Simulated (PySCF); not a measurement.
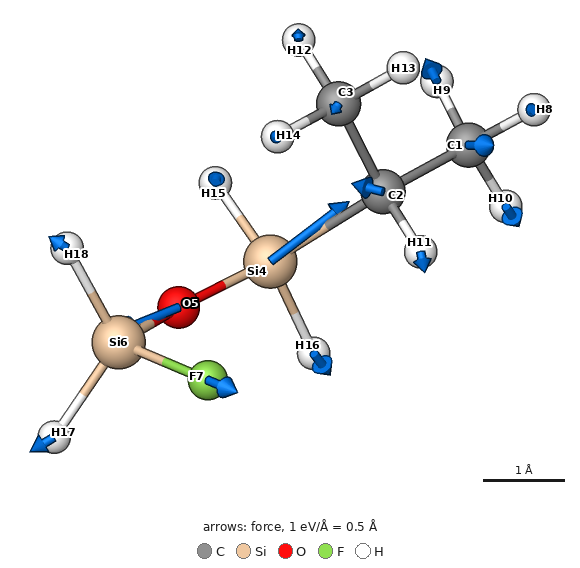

Starting geometry of C$_{3}$H$_{11}$FOSi$_{2}$ with the computed forces as blue arrows. A ball-and-stick model, seen from a free direction.

The start comes from GFN2-xTB. Its atoms were then displaced at random by about 0.01 Å.

Method: PySCF 2.14.0, density-fitted response routines, PBE0-D3(BJ)/def2-SVP geometry optimisation, gas phase. 

### Is this structure relaxed? If not, where do the atoms go?

It isn't relaxed: the largest force vector, on Si4, is 2.50 eV/Å. The final displacements have little in common with the starting forces (cosine between the two patterns −0.03). The largest move after the best rigid fit is that of F7, 1.17 Å. By element the largest moves are F 1.17 Å, H 1.14 Å, C 0.19 Å, Si 0.12 Å, O 0.03 Å. Near-neighbour distances that change, for instance: Si4–O5 1.593 → 1.667 Å, C2–Si4 1.931 → 1.882 Å, Si4–H16 1.449 → 1.494 Å, Si6–H17 1.452 → 1.484 Å. Among the angles between lasting bonds that change: H17–Si6–H18 119.3° → 112.8°, H15–Si4–H16 113.2° → 109.2°, O5–Si6–H17 107.3° → 110.1°. Among other motions, groups turn about O5–Si6 by about 35°. After 20 geometry steps the energy has fallen by 0.314 eV. The run took 4.4 min on 1 thread of Arm Neoverse V1, on a shared host.
